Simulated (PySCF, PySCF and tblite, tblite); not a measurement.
# C₇H₁₂O: conformers and averaged spectra, part 3 of 3

PySCF and tblite. Atoms count from 0.

## Step 10: Averages: properties at PBE0/pcSseg-1 in cyclohexane

What the job is given:

```
{"job": {"study": "conf", "smiles": "CC[C@@H]1CO[C@@H]2C[C@H]12", "search": {"seed": 2073, "n_embed": 90, "ff_keep": 18, "window": 3.0, "nmax": 6, "temps": [150, 200, 250, 298.15, 400], "t_ref": 298.15, "order": 0.0005}, "level": {"nmr": {"xc": "PBE0", "basis": "pcSseg-1", "solvent": "cyclohexane"}, "j": {"xc": "B3LYP", "basis": {"default": "6-31G*", "H": "pcJ-1"}, "nuclei": ["H", "F", "P", "Si", "B"]}}, "kind": "conf"}, "charge": 0, "multiplicity": 1}
C      2.447115     0.144932     0.202769
C      1.341182    -0.408567    -0.687841
C      0.050358    -0.658431     0.090715
C     -1.051218    -1.300327    -0.783842
O     -2.305925    -0.813462    -0.341571
C     -2.090676     0.412945     0.291913
C     -1.296615     1.469760    -0.421279
C     -0.638809     0.589847     0.610571
H      2.156716     1.106294     0.618838
H      2.654327    -0.538122     1.023670
H      3.361703     0.281158    -0.369488
H      1.146823     0.295089    -1.499714
H      1.669598    -1.350702    -1.133498
H      0.272241    -1.309486     0.943475
H     -0.897022    -1.032934    -1.838315
H     -1.075287    -2.389390    -0.707733
H     -2.906399     0.670676     0.950478
H     -1.487407     2.496853    -0.151020
H     -1.056269     1.329208    -1.462653
H     -0.299584     1.015337     1.541991
```

Log:

```text
conformer  sym    E(xTB)   E(DFT)   G(298.15 K)  weight  dipole/D
    1     C1      0.000    0.000    0.000   0.6416    1.839
    2     C1      0.002    0.369    0.383   0.3364    1.880
    3     C1      1.862    1.628    1.998   0.0220    1.899

mean shielding (ppm) by class
class atoms           150 K      200 K      250 K   298.15 K      400 K
  0 C  0            171.237    171.289     171.35    171.414    171.555
  1 C  1            159.457    159.332    159.259    159.221    159.199
  2 C  2            140.575    140.643    140.705     140.76    140.868
  3 C  3            112.449    112.477    112.521    112.574    112.702
  4 O  4            290.066    290.018    289.993    289.985    289.993
  5 C  5             124.25    124.342    124.415    124.475     124.58
  6 C  6            180.343    180.293     180.25    180.211    180.139
  7 C  7            166.014    165.851    165.745    165.679    165.603
  8 H  8,9,10        30.593      30.61     30.623     30.631     30.641
  9 H  11            30.437     30.391     30.359     30.335     30.302
 10 H  12            30.381     30.388      30.39     30.389     30.381
 11 H  13            29.453     29.452     29.449     29.446     29.437
 12 H  14            28.574     28.569     28.564     28.559     28.549
 13 H  15            27.531     27.528     27.527     27.527     27.531
 14 H  16            27.733     27.739     27.743     27.747     27.753
 15 H  17            31.519      31.52      31.52     31.519     31.517
 16 H  18            31.038     31.035     31.032     31.028     31.022
 17 H  19            30.229     30.237     30.244     30.249      30.26
```

It took 5.8 min on 1 thread of Arm Neoverse V1, shared host. This counts the runs that the step sums up.

The search (ETKDG and KDG, MMFF94s, GFN2-xTB) embedded 90 structures, kept 6 distinct ones after the force field and 3 after xTB; 3 were carried on (window 3.0 kcal/mol at the search's own energies). Energies: PBE0/pcSseg-1 in cyclohexane with D3(BJ).

The conformers at 298 K:

| no. | group | mirror pair | ΔE xTB | ΔE DFT | ΔG | weight (%) | μ (D) | C0–C1–C2–C3 (°) | A, B, C (GHz) |
| --- | --- | --- | --- | --- | --- | --- | --- | --- | --- |
| 1 | C1 | no | 0.00 | 0.00 | 0.00 | 64.2 | 1.84 | -176 | 3.96, 1.58, 1.30 |
| 2 | C1 | no | 0.00 | 0.37 | 0.38 | 33.6 | 1.88 | -66 | 4.14, 1.53, 1.28 |
| 3 | C1 | no | 1.86 | 1.63 | 2.00 | 2.2 | 1.90 | 69 | 3.55, 1.76, 1.48 |

Energies in kcal/mol. ΔG holds xTB vibrations and rotation, symmetry numbers and mirror pairs.

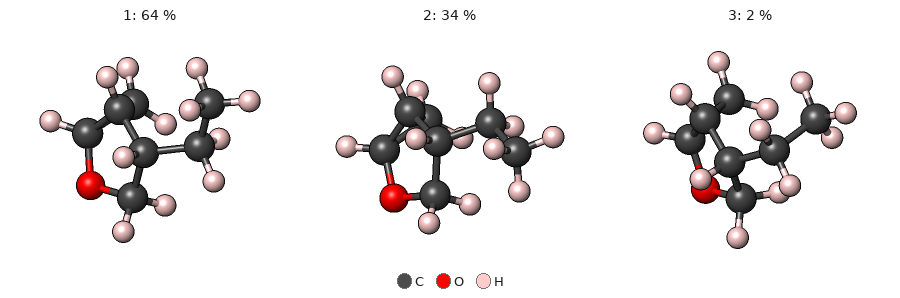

The conformers with their weights.

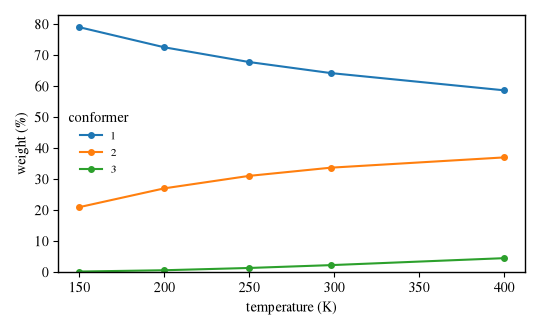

Weights against temperature.

Other ways of weighting, at the same temperature:

| scheme | 1 | 2 | 3 | mean μ (D) |
| --- | --- | --- | --- | --- |
| DFT free energy | 64 | 34 | 2 | 1.85 |
| DFT energy, symmetry counted | 62 | 34 | 4 | 1.85 |
| DFT energy alone | 62 | 34 | 4 | 1.85 |
| xTB energy, symmetry counted | 49 | 49 | 2 | 1.86 |
| xTB free energy | 50 | 49 | 1 | 1.86 |
| lowest conformer only | 100 | 0 | 0 | 1.84 |
| equal weights | 33 | 33 | 33 | 1.87 |
| conformers found from three starts alone | 66 | 34 | 0 | 1.85 |

Shifts against references run at the same level (17O H2O 339.7, 1H TMS 31.71, 13C TMS 187.3 ppm of shielding), by class of atoms, at 298 K:

| atoms | environment | no. 1 | no. 2 | no. 3 | average |
| --- | --- | --- | --- | --- | --- |
| C3 | sp3 CH2 bonded to O | 74.9 | 74.8 | 69.2 | 74.7 |
| C5 | three-membered-ring carbon | 63.3 | 62.0 | 60.6 | 62.8 |
| C2 | sp3 CH in a ring | 46.9 | 46.0 | 43.4 | 46.5 |
| C1 | sp3 CH2 | 27.4 | 29.6 | 25.1 | 28.1 |
| C7 | three-membered-ring carbon | 20.7 | 23.4 | 20.0 | 21.6 |
| C0 | methyl carbon | 16.2 | 15.7 | 10.6 | 15.9 |
| C6 | three-membered-ring carbon | 6.8 | 7.5 | 9.0 | 7.1 |
| H15 | hydrogen on an sp3 CH2 bonded to O | 4.16 | 4.23 | 3.90 | 4.18 |
| H16 | hydrogen on a three-membered-ring carbon | 3.99 | 3.91 | 3.84 | 3.96 |
| H14 | hydrogen on an sp3 CH2 bonded to O | 3.12 | 3.18 | 3.47 | 3.15 |
| H13 | hydrogen on an sp3 CH in a ring | 2.25 | 2.25 | 2.65 | 2.26 |
| H19 | hydrogen on a three-membered-ring carbon | 1.50 | 1.39 | 1.17 | 1.46 |
| H11 | hydrogen on an sp3 CH2 | 1.11 | 1.85 | 1.53 | 1.37 |
| H12 | hydrogen on an sp3 CH2 | 1.36 | 1.20 | 1.94 | 1.32 |
| H8, H9, H10 | hydrogen on a methyl carbon | 1.17 | 0.88 | 1.12 | 1.07 |
| H18 | hydrogen on a three-membered-ring carbon | 0.66 | 0.70 | 0.91 | 0.68 |
| H17 | hydrogen on a three-membered-ring carbon | 0.19 | 0.17 | 0.30 | 0.19 |
| O4 | ether oxygen | 49.4 | 50.3 | 47.7 | 49.7 |

Couplings (Hz, B3LYP/6-31G*+pcJ-1; one pair named for each class), from conformers that hold 100 % of the weight:

| pair | bonds | no. 1 | no. 2 | no. 3 | average |
| --- | --- | --- | --- | --- | --- |
| H8–H9 | 2 | -13.7 | -13.7 | -13.8 | -13.7 |
| H11–H12 | 2 | -13.0 | -13.6 | -14.4 | -13.2 |
| H14–H15 | 2 | -10.0 | -9.8 | -9.8 | -9.9 |
| H17–H18 | 2 | -8.4 | -8.4 | -8.4 | -8.4 |
| H17–H19 | 3 | 9.9 | 9.8 | 10.0 | 9.8 |
| H13–H15 | 3 | 9.4 | 9.3 | 9.5 | 9.4 |
| H13–H14 | 3 | 9.2 | 9.0 | 10.8 | 9.2 |
| H11–H13 | 3 | 10.8 | 2.9 | 2.5 | 8.0 |
| H8–H12 | 3 | 7.5 | 7.3 | 7.8 | 7.5 |
| H8–H11 | 3 | 7.2 | 7.8 | 7.6 | 7.4 |
| H16–H17 | 3 | 6.2 | 6.2 | 6.1 | 6.2 |
| H13–H19 | 3 | 5.9 | 5.9 | 5.4 | 5.9 |
| H13–H18 | 4 | -1.3 | -1.3 | -1.4 | -1.3 |
| H14–H19 | 4 | -1.0 | -1.0 | -1.0 | -1.0 |
| H15–H16 | 4 | -1.0 | -1.0 | -1.0 | -1.0 |
| H14–H16 | 4 | -0.8 | -0.9 | -0.8 | -0.8 |
| H12–H19 | 4 | -1.0 | -0.4 | 0.0 | -0.8 |
| H13–H16 | 4 | -0.6 | -0.6 | -0.6 | -0.6 |

Effective distances for nuclear Overhauser effects, ⟨r⁻⁶⟩^(−1/6) over all pairs of two classes (Å): H11···H12 1.76; H14···H15 1.78; H17···H18 1.81; H13···H15 2.39; H14···H18 2.39; H13···H19 2.47; H17···H19 2.54; H16···H17 2.56.

## Step 11: Outcome

This closing draws on all 3 parts.

| quantity | value |
| --- | --- |
| conformers | 3; the first in weight is no. 1 (C1), 64 % at 298 K |
| root-mean-square dipole | 1.85 D |
| averaged 13C shifts (PBE0/pcSseg-1 in cyclohexane) | 74.7, 62.8, 46.5, 28.1, 21.6, 15.9, 7.1 ppm |
| averaged 1H shifts (PBE0/pcSseg-1 in cyclohexane) | 4.18, 3.96, 3.15, 2.26, 1.46, 1.37, 1.32, 1.07, 0.68, 0.19 ppm |

At 298 K conformer 1 holds 64 % of the ensemble (79 % at 150 K, 59 % at 400 K). Among conformers over 5 %, H11 differs by 0.73 ppm, while the average moves by 0.14 ppm from 150 to 400 K. Among vicinal couplings, H11–H13 differs most between the conformers listed (10.8 for no. 1, 2.9 for no. 2, 2.5 for no. 3; average 8.0 Hz).
